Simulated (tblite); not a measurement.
**C2H9BO2Si: geometry relaxation (part 1 of 4)**

C2H9BO2Si, SMILES BCO[SiH2]OC, computed with GFN2-xTB geometry optimisation, gas phase (tblite 0.8.0).

It belongs to a series of runs on one base structure; here: H on C replaced by BH2.

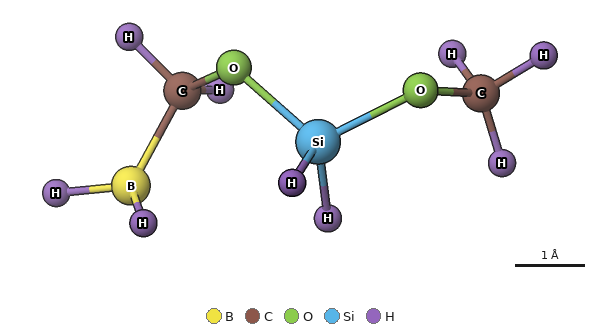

*The structure as given in the input (ball-and-stick view, seen at a tilt).*

**The input**
```
{"job": {"kind": "relax", "xc": "GFN2-xTB", "basis": "xTB"}, "charge": 0, "multiplicity": 1}
B      2.589800    -0.263900    -0.004200
C      1.608400     0.912500    -0.469500
O      0.627100     0.458900    -1.292000
Si    -0.408000    -0.718500    -0.633000
O     -2.068600    -0.411000    -0.925900
C     -2.734600     0.168600     0.139200
H      2.351500    -1.355300    -0.418600
H      3.744400    -0.001400     0.117700
H      1.232500     1.497700     0.396800
H      2.215600     1.648300    -1.053400
H     -0.137600    -1.990000    -1.372100
H     -0.156000    -1.012800     0.785200
H     -2.775500    -0.474900     1.036000
H     -3.788600     0.363800    -0.174200
H     -2.304900     1.186000     0.340500
```

The first line tells a small driver script what to run in tblite; the rest is the geometry in Å.

Machine: 1 CPU thread, shared host.

Launch command:
```bash
OMP_NUM_THREADS=1 python <driver script> task.json out
```

**What the program printed**
```
step      E/eV     max force
  0    -544.41455    3.509
  1    -544.78673    1.388
  2    -544.92742    0.972
  3    -545.00786    0.795
  4    -545.07910    0.620
  5    -545.11337    0.460
  6    -545.14386    0.513
  7    -545.17431    0.449
  8    -545.19618    0.391
  9    -545.21749    0.363
 10    -545.23857    0.422
 11    -545.25788    0.472
 12    -545.27398    0.369
 13    -545.28406    0.271
 14    -545.29090    0.353
 15    -545.30045    0.357
 16    -545.31041    0.300
 17    -545.31826    0.207
 18    -545.32458    0.181
 19    -545.33050    0.207
 20    -545.33772    0.225
 21    -545.34802    0.284
 22    -545.35975    0.362
 23    -545.37052    0.369
 24    -545.37999    0.311
 25    -545.38841    0.220
 26    -545.39559    0.212
 27    -545.40106    0.182
 28    -545.40431    0.174
 29    -545.40629    0.124
 30    -545.40785    0.099
 31    -545.40918    0.113
 32    -545.41045    0.115
 33    -545.41184    0.127
 34    -545.41321    0.103
 35    -545.41453    0.064
 36    -545.41517    0.067
 37    -545.41630    0.078
 38    -545.41751    0.093
 39    -545.41888    0.100
 40    -545.41998    0.089
 41    -545.42108    0.086
 42    -545.42249    0.106
 43    -545.42433    0.114
 44    -545.42607    0.105
 45    -545.42719    0.068
 46    -545.42783    0.064
 47    -545.42836    0.071
 48    -545.42887    0.069
 49    -545.42933    0.054
 50    -545.42972    0.044
 51    -545.43013    0.054
 52    -545.43060    0.054
 53    -545.43108    0.049
 54    -545.43143    0.034
 55    -545.43161    0.029
 56    -545.43174    0.026
 57    -545.43184    0.028
 58    -545.43194    0.029
 59    -545.43210    0.031
 60    -545.43237    0.048
 61    -545.43276    0.058
 62    -545.43317    0.056
 63    -545.43351    0.037
 64    -545.43380    0.037
 65    -545.43412    0.046
 66    -545.43445    0.044
 67    -545.43470    0.031
 68    -545.43489    0.026
 69    -545.43507    0.038
 70    -545.43527    0.043
 71    -545.43544    0.033
 72    -545.43555    0.027
 73    -545.43564    0.031
 74    -545.43576    0.033
 75    -545.43591    0.027
 76    -545.43598    0.020
 77    -545.43602    0.018
 78    -545.43605    0.014
 79    -545.43607    0.015
 80    -545.43609    0.013
 81    -545.43611    0.008
```

**Trajectory as extended XYZ (Å, eV, eV/Å), 53 of the 82 frames kept, from step=0 to step=81**
```
15
Properties=species:S:1:pos:R:3:forces:R:3 step=0 energy=-544.41455
B     2.5898   -0.2639   -0.0042    0.9040   0.1660  -1.4810
C     1.6084    0.9125   -0.4695    2.3330   0.4560   1.0840
O     0.6271    0.4589   -1.2920   -3.0920  -1.5940   0.4570
Si   -0.4080   -0.7185   -0.6330   -0.4740  -0.0420  -1.9920
O    -2.0686   -0.4110   -0.9259    2.4270  -0.6280   0.5060
C    -2.7346    0.1686    0.1392   -1.2560   1.3230   0.0280
H     2.3515   -1.3553   -0.4186   -0.0420   0.4450   0.6180
H     3.7444   -0.0014    0.1177   -0.5320  -0.0500   0.5840
H     1.2325    1.4977    0.3968   -0.0540  -0.1140  -0.2390
H     2.2156    1.6483   -1.0534   -0.2860  -0.2980   0.2030
H    -0.1376   -1.9900   -1.3721   -0.2830   0.6570   0.1680
H    -0.1560   -1.0128    0.7852   -0.1490   0.3700  -0.0710
H    -2.7755   -0.4749    1.0360    0.2560   0.3830  -0.2960
H    -3.7886    0.3638   -0.1742    0.5260  -0.2540   0.0960
H    -2.3049    1.1860    0.3405   -0.2790  -0.8190   0.3340
15
Properties=species:S:1:pos:R:3:forces:R:3 step=2 energy=-544.92742
B     2.6190   -0.2591   -0.0548    0.3340   0.1190  -0.8230
C     1.6527    0.9128   -0.4512   -0.4010  -0.3530  -0.2380
O     0.5570    0.4274   -1.2603    0.0870   0.4900   0.8350
Si   -0.4219   -0.7276   -0.6824    0.1260  -0.5240   0.3150
O    -2.0054   -0.4231   -0.9006   -0.1470   0.1660   0.4950
C    -2.7567    0.1946    0.1359    0.3060  -0.2540  -0.1900
H     2.3498   -1.3417   -0.3978   -0.0540   0.0190   0.2980
H     3.7318   -0.0022    0.1396    0.1770   0.0800   0.5180
H     1.2327    1.4928    0.3892    0.1700  -0.1930  -0.1110
H     2.2079    1.6420   -1.0512   -0.1450  -0.0210  -0.1720
H    -0.1476   -1.9716   -1.3698   -0.1790  -0.0580  -0.2770
H    -0.1623   -0.9988    0.7762   -0.1540   0.2770  -0.4270
H    -2.7676   -0.4585    1.0234    0.0960   0.3370  -0.1960
H    -3.7805    0.3565   -0.1767   -0.1600  -0.1150  -0.3350
H    -2.3131    1.1645    0.3531   -0.0550   0.0280   0.3080
15
Properties=species:S:1:pos:R:3:forces:R:3 step=3 energy=-545.00786
B     2.6339   -0.2553   -0.0859    0.2050   0.1230  -0.4700
C     1.6546    0.9047   -0.4521   -0.4180  -0.1550  -0.3010
O     0.5414    0.4302   -1.2334    0.2180   0.5870   0.4900
Si   -0.4229   -0.7415   -0.6883    0.2550  -0.2850   0.6630
O    -1.9924   -0.4224   -0.8830   -0.4890   0.1080   0.0830
C    -2.7554    0.1954    0.1308    0.1800  -0.1610  -0.1110
H     2.3481   -1.3377   -0.3858   -0.0380  -0.1580   0.1520
H     3.7324   -0.0007    0.1566    0.2930   0.1130   0.4400
H     1.2365    1.4873    0.3848    0.2470  -0.1830   0.0070
H     2.2029    1.6400   -1.0545   -0.1850  -0.0300  -0.2000
H    -0.1541   -1.9681   -1.3753   -0.1190  -0.3400  -0.4450
H    -0.1673   -0.9891    0.7644   -0.0980   0.1550  -0.2600
H    -2.7634   -0.4468    1.0157    0.0270   0.1440   0.0360
H    -3.7821    0.3522   -0.1848   -0.0550  -0.1160  -0.3370
H    -2.3165    1.1596    0.3631   -0.0230   0.1980   0.2530
15
Properties=species:S:1:pos:R:3:forces:R:3 step=5 energy=-545.11337
B     2.6674   -0.2448   -0.1496    0.0860  -0.0340   0.1410
C     1.6499    0.8923   -0.4640    0.1170   0.1420  -0.1060
O     0.5139    0.4534   -1.1775   -0.2690   0.1410  -0.1130
Si   -0.4164   -0.7675   -0.6743   -0.0170   0.0550   0.0480
O    -1.9858   -0.4227   -0.8621   -0.1430  -0.1110  -0.3640
C    -2.7533    0.1984    0.1225   -0.0560   0.0950   0.1250
H     2.3453   -1.3397   -0.3620    0.1070  -0.1150  -0.0230
H     3.7447    0.0072    0.2017    0.0950   0.0950   0.1660
H     1.2563    1.4711    0.3820    0.3840  -0.0950   0.2350
H     2.1847    1.6354   -1.0697   -0.1990   0.0620  -0.2770
H    -0.1697   -1.9798   -1.4060   -0.1050  -0.1880  -0.3290
H    -0.1776   -0.9702    0.7436    0.0600  -0.1130   0.4160
H    -2.7575   -0.4262    1.0109   -0.1130  -0.0890   0.2610
H    -3.7824    0.3397   -0.2118    0.1210  -0.0640  -0.2120
H    -2.3238    1.1616    0.3887   -0.0660   0.2200   0.0330
15
Properties=species:S:1:pos:R:3:forces:R:3 step=6 energy=-545.14386
B     2.6808   -0.2423   -0.1670    0.0070  -0.0790   0.2720
C     1.6500    0.8913   -0.4715    0.2400   0.1070  -0.0310
O     0.4990    0.4657   -1.1614   -0.3220  -0.0160  -0.1470
Si   -0.4148   -0.7749   -0.6675   -0.1420   0.0070  -0.2380
O    -1.9880   -0.4255   -0.8648    0.0040  -0.0720  -0.1860
C    -2.7532    0.2012    0.1231   -0.0460   0.0580   0.0900
H     2.3471   -1.3436   -0.3548    0.1820  -0.0040  -0.0490
H     3.7516    0.0123    0.2212   -0.0500   0.0660   0.0460
H     1.2731    1.4632    0.3874    0.4150  -0.0800   0.2280
H     2.1734    1.6357   -1.0823   -0.1750   0.1180  -0.2890
H    -0.1776   -1.9890   -1.4252   -0.1180   0.0520  -0.1480
H    -0.1794   -0.9668    0.7475    0.0760  -0.1670   0.4790
H    -2.7586   -0.4216    1.0163   -0.1310  -0.0620   0.1610
H    -3.7798    0.3339   -0.2267    0.1540  -0.0280  -0.1130
H    -2.3279    1.1684    0.3981   -0.0930   0.0990  -0.0750
15
Properties=species:S:1:pos:R:3:forces:R:3 step=8 energy=-545.19618
B     2.7003   -0.2420   -0.1781   -0.1470  -0.0090   0.2520
C     1.6575    0.8930   -0.4884    0.1140  -0.0390  -0.0360
O     0.4653    0.4880   -1.1396   -0.0140  -0.1610   0.1190
Si   -0.4193   -0.7878   -0.6633   -0.1240  -0.0330  -0.1410
O    -1.9952   -0.4314   -0.8746    0.1420   0.0400   0.2710
C    -2.7529    0.2050    0.1271   -0.0070  -0.0570  -0.0440
H     2.3618   -1.3499   -0.3464    0.2390   0.0990  -0.0470
H     3.7594    0.0245    0.2544   -0.2160   0.0210  -0.0860
H     1.3261    1.4447    0.4077    0.3790  -0.0890   0.0320
H     2.1449    1.6437   -1.1199   -0.1340   0.1050  -0.1740
H    -0.1974   -1.9998   -1.4641   -0.1100   0.3420   0.1110
H    -0.1791   -0.9713    0.7753    0.0020  -0.1680   0.0120
H    -2.7681   -0.4163    1.0314   -0.1010   0.0600  -0.1220
H    -3.7679    0.3237   -0.2567    0.0680   0.0400   0.0610
H    -2.3400    1.1840    0.4076   -0.0920  -0.1490  -0.2070
15
Properties=species:S:1:pos:R:3:forces:R:3 step=9 energy=-545.21749
B     2.7026   -0.2425   -0.1720   -0.1600   0.0580   0.1090
C     1.6633    0.8938   -0.4965   -0.0100  -0.0770  -0.0720
O     0.4530    0.4929   -1.1306    0.1760  -0.1300   0.2450
Si   -0.4242   -0.7923   -0.6638    0.0100  -0.0090   0.0860
O    -1.9965   -0.4329   -0.8738    0.1040   0.0430   0.3260
C    -2.7531    0.2050    0.1283   -0.0060  -0.0780  -0.0780
H     2.3747   -1.3506   -0.3457    0.1970   0.0570  -0.0260
H     3.7570    0.0301    0.2640   -0.1860   0.0280  -0.0650
H     1.3584    1.4350    0.4177    0.3010  -0.0750  -0.0710
H     2.1298    1.6501   -1.1401   -0.1180   0.0310  -0.0710
H    -0.2079   -1.9960   -1.4771   -0.0930   0.3280   0.1260
H    -0.1782   -0.9790    0.7886   -0.0370  -0.1540  -0.2250
H    -2.7754   -0.4140    1.0355   -0.0740   0.0810  -0.1690
H    -3.7608    0.3209   -0.2668   -0.0570   0.0550   0.0750
H    -2.3471    1.1873    0.4047   -0.0470  -0.1580  -0.1910
15
Properties=species:S:1:pos:R:3:forces:R:3 step=11 energy=-545.25788
B     2.7000   -0.2393   -0.1593   -0.0200   0.0630  -0.1720
C     1.6750    0.8920   -0.5153   -0.1150  -0.0450  -0.0650
O     0.4381    0.4948   -1.0985    0.3010   0.0220   0.2390
Si   -0.4299   -0.7999   -0.6571    0.2060   0.0820   0.4170
O    -1.9921   -0.4355   -0.8563   -0.0260  -0.0610   0.0870
C    -2.7565    0.2028    0.1264   -0.0840  -0.0190  -0.0660
H     2.4093   -1.3501   -0.3448    0.0570  -0.0630   0.0070
H     3.7429    0.0432    0.2807   -0.0380   0.0820   0.0240
H     1.4358    1.4131    0.4313    0.0900   0.0220  -0.1570
H     2.0940    1.6618   -1.1807   -0.0440  -0.1010   0.0920
H    -0.2332   -1.9714   -1.4962   -0.0290   0.1070   0.0080
H    -0.1792   -1.0028    0.7996   -0.0410  -0.1680  -0.3150
H    -2.7933   -0.4054    1.0351   -0.0560   0.0160  -0.0470
H    -3.7531    0.3185   -0.2825   -0.2650   0.0450   0.0230
H    -2.3623    1.1861    0.3899    0.0640   0.0170  -0.0770
15
Properties=species:S:1:pos:R:3:forces:R:3 step=12 energy=-545.27398
B     2.6997   -0.2363   -0.1607    0.0910  -0.0010  -0.2070
C     1.6791    0.8897   -0.5240   -0.0410  -0.0020  -0.0070
O     0.4364    0.4947   -1.0768    0.1750   0.0670   0.1230
Si   -0.4279   -0.8020   -0.6463    0.1530   0.0970   0.3220
O    -1.9879   -0.4384   -0.8446   -0.0600  -0.1080  -0.0550
C    -2.7608    0.2021    0.1235   -0.1190   0.0310  -0.0390
H     2.4256   -1.3505   -0.3432    0.0040  -0.0900   0.0050
H     3.7350    0.0508    0.2894    0.0160   0.1040   0.0370
H     1.4712    1.4041    0.4326    0.0070   0.0850  -0.1200
H     2.0773    1.6641   -1.1956    0.0160  -0.1000   0.0990
H    -0.2453   -1.9565   -1.5035    0.0040   0.0190  -0.0410
H    -0.1809   -1.0166    0.7956    0.0040  -0.2030  -0.1180
H    -2.8020   -0.4003    1.0327   -0.0720  -0.0210   0.0380
H    -3.7563    0.3184   -0.2887   -0.2550   0.0270  -0.0020
H    -2.3675    1.1847    0.3820    0.0750   0.0930  -0.0370
15
Properties=species:S:1:pos:R:3:forces:R:3 step=14 energy=-545.29090
B     2.7075   -0.2340   -0.1752    0.1590  -0.0740  -0.1120
C     1.6850    0.8867   -0.5327    0.1180   0.0150   0.0880
O     0.4366    0.4981   -1.0458   -0.0870   0.0420  -0.0270
Si   -0.4217   -0.8020   -0.6256   -0.0760   0.0310  -0.0890
O    -1.9848   -0.4470   -0.8330   -0.0690  -0.0720  -0.0510
C    -2.7713    0.2037    0.1182   -0.0830   0.0450  -0.0040
H     2.4436   -1.3546   -0.3400   -0.0090  -0.0510  -0.0200
H     3.7275    0.0649    0.3026    0.0450   0.0890  -0.0100
H     1.5113    1.3986    0.4293   -0.0430   0.1460  -0.0180
H     2.0600    1.6626   -1.2092    0.1160  -0.0210   0.0220
H    -0.2591   -1.9386   -1.5145    0.0360   0.0370  -0.0060
H    -0.1820   -1.0421    0.7908    0.0760  -0.2460   0.2410
H    -2.8155   -0.3941    1.0316   -0.0990   0.0140   0.0290
H    -3.7705    0.3187   -0.2968   -0.0830   0.0070   0.0090
H    -2.3710    1.1873    0.3725   -0.0010   0.0390  -0.0520
15
Properties=species:S:1:pos:R:3:forces:R:3 step=16 energy=-545.31041
B     2.7284   -0.2379   -0.1991    0.0600  -0.0350   0.0590
C     1.6992    0.8842   -0.5355    0.0800  -0.0010   0.0720
O     0.4356    0.5066   -1.0128   -0.1890  -0.0110  -0.0080
Si   -0.4203   -0.7978   -0.6039   -0.2240  -0.1020  -0.1710
O    -1.9911   -0.4628   -0.8237   -0.0600   0.0460   0.1090
C    -2.7906    0.2078    0.1115    0.0110  -0.0090   0.0140
H     2.4644   -1.3649   -0.3402    0.0370   0.0440  -0.0600
H     3.7233    0.0895    0.3140    0.0930   0.0020  -0.0850
H     1.5530    1.4074    0.4228   -0.0450   0.1280   0.0630
H     2.0528    1.6585   -1.2214    0.1960   0.0150  -0.0580
H    -0.2704   -1.9135   -1.5262    0.0600   0.0620   0.0280
H    -0.1759   -1.0976    0.8043    0.0540  -0.1560   0.1490
H    -2.8415   -0.3858    1.0322   -0.0880   0.1210  -0.0580
H    -3.7963    0.3209   -0.3037    0.1480  -0.0020   0.0130
H    -2.3749    1.1933    0.3541   -0.1320  -0.1030  -0.0670
15
Properties=species:S:1:pos:R:3:forces:R:3 step=17 energy=-545.31826
B     2.7378   -0.2409   -0.2065   -0.0110   0.0250   0.1040
C     1.7064    0.8836   -0.5341   -0.0180   0.0030   0.0310
O     0.4342    0.5096   -1.0013   -0.1440  -0.0250   0.0580
Si   -0.4242   -0.7963   -0.5967   -0.1620  -0.1190  -0.0500
O    -1.9967   -0.4690   -0.8186   -0.0420   0.0580   0.1230
C    -2.7994    0.2093    0.1090    0.0300  -0.0260   0.0150
H     2.4735   -1.3689   -0.3430    0.0560   0.0650  -0.0700
H     3.7238    0.1002    0.3142    0.1240  -0.0390  -0.0990
H     1.5668    1.4163    0.4203   -0.0370   0.0900   0.0600
H     2.0566    1.6562   -1.2256    0.1860  -0.0240  -0.0580
H    -0.2722   -1.9012   -1.5289    0.0590   0.0290   0.0010
H    -0.1715   -1.1271    0.8132    0.0130  -0.0760  -0.0170
H    -2.8552   -0.3806    1.0314   -0.0720   0.1310  -0.0370
H    -3.8058    0.3228   -0.3045    0.1650  -0.0030  -0.0210
H    -2.3785    1.1940    0.3434   -0.1490  -0.0900  -0.0380
15
Properties=species:S:1:pos:R:3:forces:R:3 step=19 energy=-545.33050
B     2.7470   -0.2428   -0.2081   -0.0860   0.1070   0.0990
C     1.7120    0.8844   -0.5287   -0.1460   0.0250   0.0040
O     0.4278    0.5109   -0.9871    0.0170  -0.0110   0.1620
Si   -0.4356   -0.7987   -0.5890    0.0790  -0.0480   0.1290
O    -2.0065   -0.4743   -0.8088    0.0220  -0.0270   0.0230
C    -2.8091    0.2099    0.1071   -0.0020  -0.0140   0.0100
H     2.4857   -1.3702   -0.3519    0.0670   0.0660  -0.0630
H     3.7331    0.1097    0.3054    0.1240  -0.0730  -0.0960
H     1.5748    1.4348    0.4189   -0.0170   0.0190  -0.0160
H     2.0754    1.6495   -1.2296    0.0640  -0.1400  -0.0050
H    -0.2683   -1.8869   -1.5305    0.0330  -0.0520  -0.0710
H    -0.1652   -1.1670    0.8213   -0.0490   0.0220  -0.2000
H    -2.8755   -0.3686    1.0305   -0.0430   0.0550   0.0980
H    -3.8103    0.3256   -0.3057    0.0090  -0.0030  -0.1170
H    -2.3897    1.1916    0.3286   -0.0700   0.0750   0.0420
15
Properties=species:S:1:pos:R:3:forces:R:3 step=20 energy=-545.33772
B     2.7502   -0.2407   -0.2060   -0.0810   0.1080   0.0770
C     1.7116    0.8855   -0.5251   -0.1350   0.0240   0.0310
O     0.4219    0.5110   -0.9743    0.0910   0.0140   0.1740
Si   -0.4414   -0.8029   -0.5834    0.1860  -0.0070   0.1270
O    -2.0109   -0.4775   -0.8018    0.0570  -0.0790  -0.0270
C    -2.8142    0.2100    0.1066   -0.0290   0.0110   0.0100
H     2.4946   -1.3683   -0.3587    0.0610   0.0660  -0.0500
H     3.7426    0.1124    0.2977    0.0820  -0.0740  -0.1000
H     1.5786    1.4458    0.4184   -0.0120   0.0060  -0.0560
H     2.0886    1.6419   -1.2328   -0.0370  -0.1890   0.0260
H    -0.2651   -1.8804   -1.5336    0.0140  -0.0720  -0.0900
H    -0.1631   -1.1881    0.8210   -0.0630   0.0380  -0.1960
H    -2.8880   -0.3593    1.0325   -0.0310   0.0040   0.1550
H    -3.8106    0.3268   -0.3102   -0.0920  -0.0100  -0.1570
H    -2.3991    1.1917    0.3220   -0.0090   0.1610   0.0730
15
Properties=species:S:1:pos:R:3:forces:R:3 step=22 energy=-545.35975
B     2.7621   -0.2281   -0.2015    0.0110  -0.0050   0.0230
C     1.7092    0.8884   -0.5120    0.0380  -0.0190   0.1550
O     0.4034    0.5148   -0.9094    0.1680   0.0630   0.0910
Si   -0.4493   -0.8194   -0.5584    0.2420   0.0570  -0.1020
O    -2.0190   -0.4958   -0.7733    0.0820  -0.0860   0.0030
C    -2.8362    0.2126    0.1039   -0.0600   0.0710   0.0180
H     2.5340   -1.3582   -0.3816    0.0150   0.0650  -0.0190
H     3.7750    0.1220    0.2722   -0.0500  -0.0450  -0.1100
H     1.6061    1.4809    0.4138   -0.0240   0.0620  -0.0670
H     2.1199    1.6053   -1.2490   -0.2880  -0.2140   0.0510
H    -0.2599   -1.8561   -1.5543   -0.0210  -0.0520  -0.0690
H    -0.1598   -1.2643    0.8122   -0.0400   0.0200   0.0020
H    -2.9364   -0.3246    1.0471   -0.0080  -0.0350   0.1070
H    -3.8205    0.3284   -0.3394   -0.1460  -0.0630  -0.1580
H    -2.4330    1.2020    0.3022    0.0790   0.1810   0.0740
15
Properties=species:S:1:pos:R:3:forces:R:3 step=23 energy=-545.37052
B     2.7698   -0.2211   -0.2012    0.0570  -0.0770   0.0100
C     1.7097    0.8885   -0.5027    0.1130  -0.0480   0.1950
O     0.3968    0.5187   -0.8682    0.1290   0.0510   0.0240
Si   -0.4472   -0.8276   -0.5462    0.1330   0.0680  -0.2110
O    -2.0202   -0.5079   -0.7556    0.0540  -0.0110   0.0780
C    -2.8500    0.2158    0.1021   -0.0340   0.0750   0.0150
H     2.5573   -1.3514   -0.3930   -0.0190   0.0340  -0.0160
H     3.7895    0.1276    0.2588   -0.0630  -0.0130  -0.0980
H     1.6257    1.4993    0.4095   -0.0300   0.1220  -0.0140
H     2.1262    1.5811   -1.2587   -0.3320  -0.1610   0.0190
H    -0.2599   -1.8421   -1.5684   -0.0220  -0.0220  -0.0420
H    -0.1595   -1.3057    0.8066   -0.0060  -0.0040   0.1050
H    -2.9631   -0.3058    1.0564   -0.0030  -0.0030  -0.0050
H    -3.8300    0.3273   -0.3599   -0.0380  -0.0930  -0.0950
H    -2.4497    1.2114    0.2930    0.0620   0.0800   0.0360
```

Run time: the GFN2-xTB geometry optimisation behind this (15 atoms in its input) needed 0.46 s of wall time on one thread of Arm Neoverse V1, with a peak memory of 0.18 GiB. The machine was shared, so the time is rough.
